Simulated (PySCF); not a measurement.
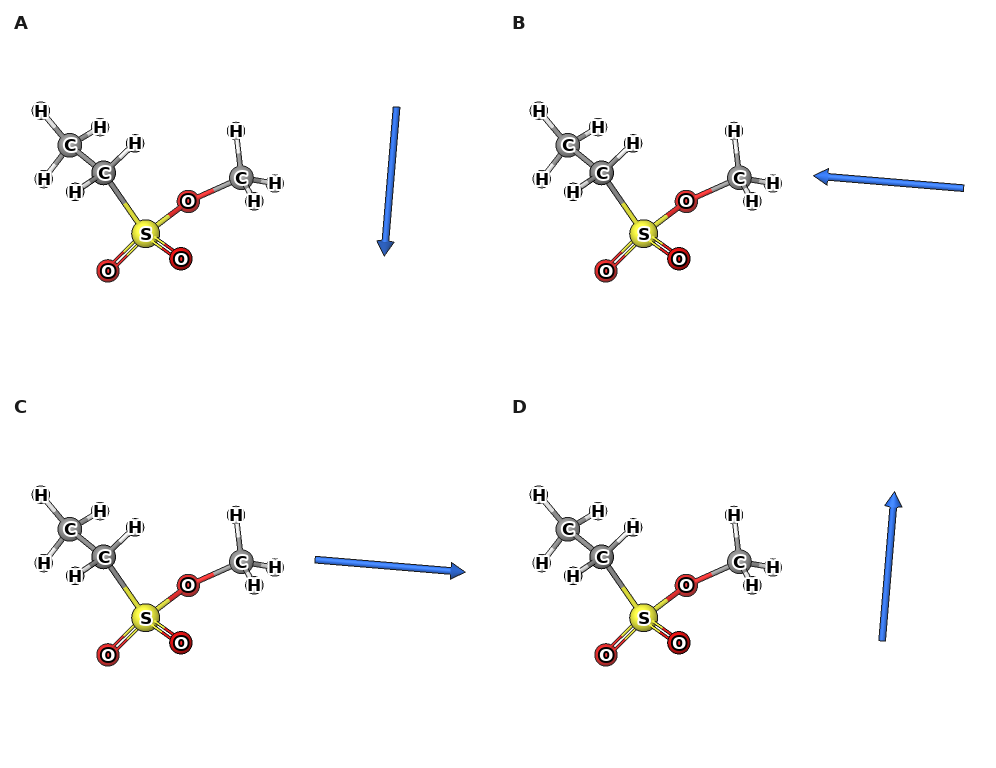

The same molecule four times, each with an arrow. The computed structure is the end point of a GFN2-xTB optimisation. No frequency run is at hand to confirm it as a minimum. Properties computed with CAM-B3LYP/def2-SVPD, gas phase (PySCF 2.14.0).

Which arrow points along the dipole moment, from the negative to the positive end?

D. The dipole moment is 4.72 D.

Run time: the TDDFT CAM-B3LYP/def2-SVPD run behind this (15 atoms in its input) needed 63 s (wall time) on one thread (processor not recorded).
